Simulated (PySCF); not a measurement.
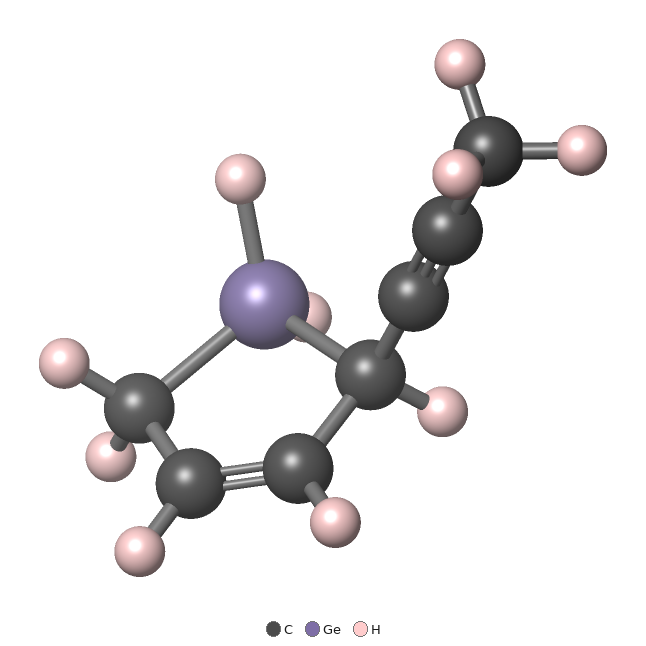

Computed geometry: PBE0-D3(BJ)/def2-SVP optimisation. No frequency run is at hand to confirm it as a minimum.

Draw it as a skeletal formula.

SMILES: CC#C[C@H]1C=C[CH2][GeH2]1

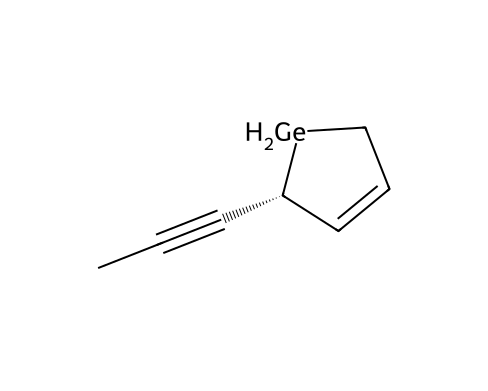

Time and hardware: the PBE0-D3(BJ)/def2-SVP geometry optimisation behind this took 3.6 min of wall time on one thread of Arm Neoverse N1. Shared host.
